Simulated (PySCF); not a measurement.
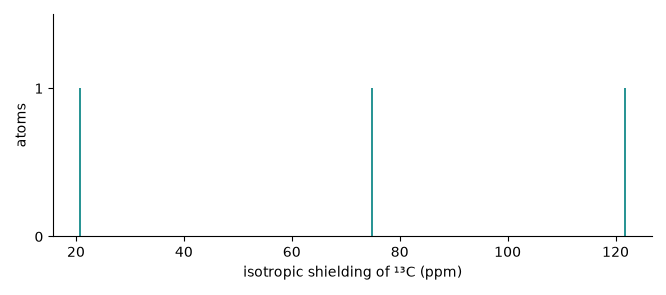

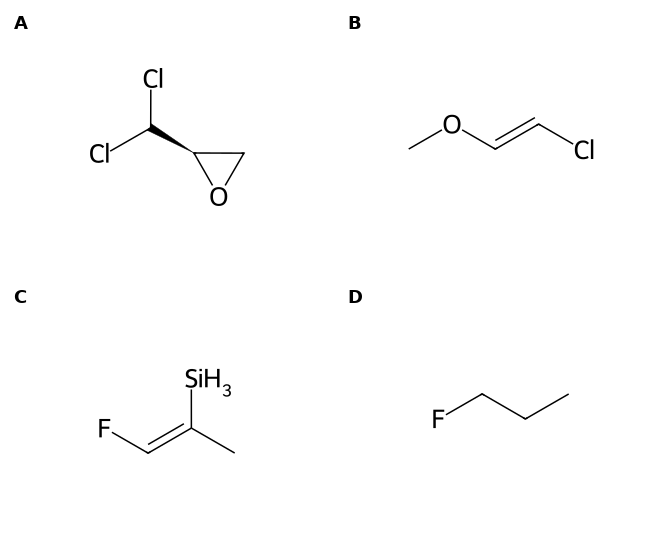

The sticks are computed shieldings of one of the molecules, for one fixed geometry (PBE0-D3(BJ)/def2-SVP) with near-equal lines merged to their mean. Low shielding means a high chemical shift. Method: GIAO PBE/pcSseg-2 NMR shielding, non-relativistic, gas phase (PySCF 2.14.0).

**Match the spectrum to a structure.**

B, `CO/C=C/Cl`. Its 3 C atoms give lines at 20.8, 74.9, 121.7 ppm.

Run times: 4 timed runs behind this (PBE/pcSseg-2 NMR shielding; inputs of 10 to 12 atoms) took 38 to 50 s of wall time each, on one thread (processor not recorded).
